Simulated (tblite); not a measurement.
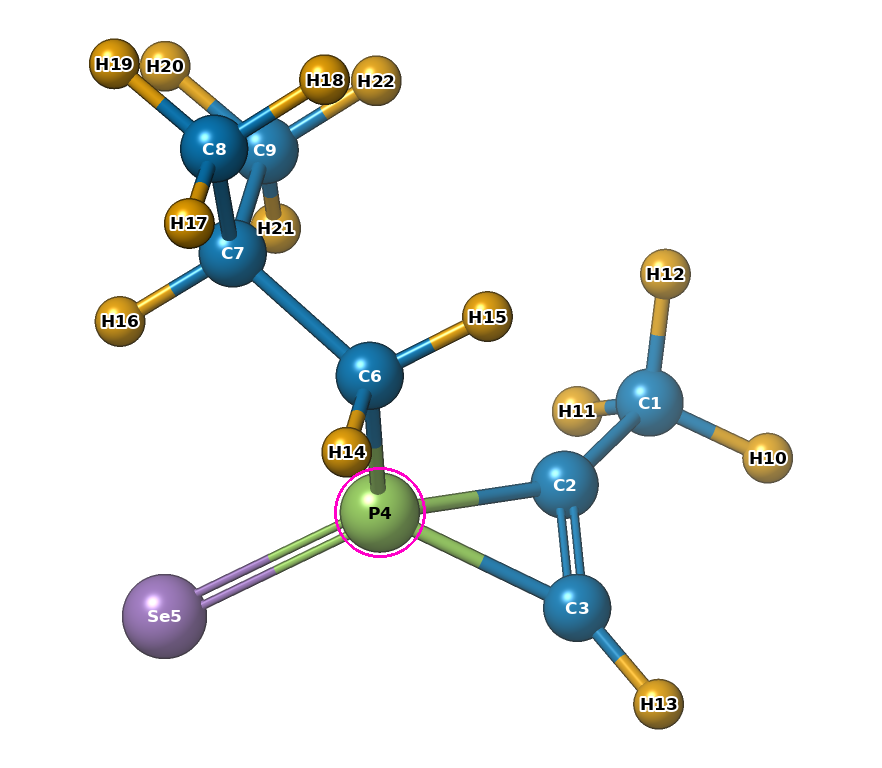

Atoms fade into the background with distance from the viewer. Circles mark the stereogenic atoms. Computed geometry: GFN2-xTB optimisation. A GFN2-xTB frequency run at this geometry shows a minimum.

Give the R/S and E/Z labels.

P4: S (priorities Se5 > C2 > C3 > C6).

Write the isomeric SMILES.

CC1=C[P@@]1(=[Se])CC(C)C

Run time: the GFN2-xTB harmonic vibrations run behind this (22 atoms in its input) took 0.93 s (wall time) on one thread of Arm Neoverse V2, with a peak memory of 0.24 GiB. The host was shared, so the time is rough.
